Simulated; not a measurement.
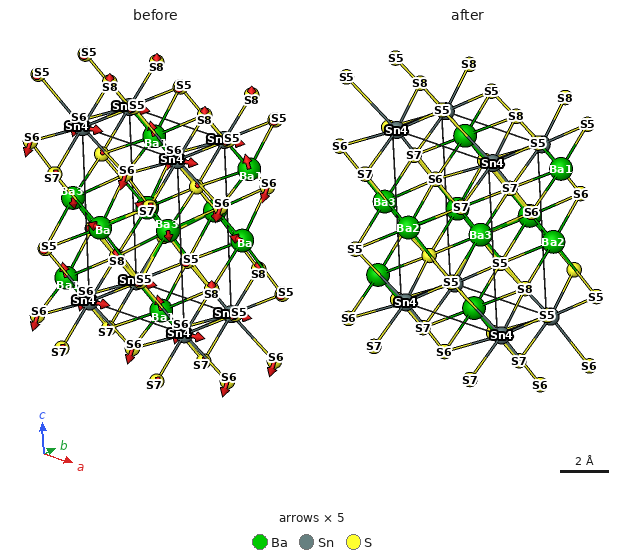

The structure of solid Ba3SnS4 (built on the Ca3MnO4-12 type type) before (left) and after (right) a relaxation, at one scale. The red arrows give the displacements (the part carried along by the change of the cell is left out), magnified 5 times.

The picture is a ball-and-stick view of the cell of the calculation, reduced to other axes, seen slightly off an axis. Lengths and directions refer to the drawn axes.

Case: shaken.

Level of theory: DFT, PBEsol, plane waves, PAW. Settings: plane-wave cutoff 420 eV; k-point mesh 4 × 4 × 2; occupations fermi dirac; smearing width 0.05 eV; no spin polarisation; cell and atoms relaxed; force threshold 0.01 eV/Å; at most 120 steps.

Q: Summarise the run.

A: The atom that moves furthest relative to the cell is Sn4 (0.20 Å roughly along +a). By element the largest moves are Sn 0.20 Å, S 0.15 Å, Ba 0.14 Å. The volume changes by −0.2 %, with a 4.386 → 4.416 Å (+0.7 %), b 7.557 → 7.597 Å (+0.5 %), c 7.643 → 7.575 Å (−0.9 %), α 98.5° → 99.5°, β 106.3° → 106.9°, γ 91.4° → 90.0°. Among the contacts that change: Sn4–S5 3.117 → 2.839 Å, Sn4–S6 3.024 → 3.222 Å, Ba2–S6 3.239 → 3.077 Å, Ba1–S6 2.947 → 3.107 Å. Bond angles that change, for instance: Ba1–S6–Ba2 168.4° → 174.7°, S5–Ba1–S6 171.3° → 177.3°, Ba2–S6–Ba3 81.5° → 87.2°. The space group (tolerance 0.01 Å) goes from P1 (No. 1) to C2 (No. 5). After 9 accepted moves (12 points after the start) the energy has fallen by 31.6 meV per atom. Largest force component: 0.81 eV/Å at the start, 0.0032 eV/Å at the end. The pressure goes from −0.01 to 0.00 GPa. The line search rejected the trial steps at points 8, 10 of the run. At 1 point the geometry stayed and the basis and grid were re-selected for the new cell (energy shift of less than 0.05 meV per atom at most each time). Cost: 96 s on 4 threads of Arm Neoverse N1, on a shared host, peak memory 0.66 GiB.
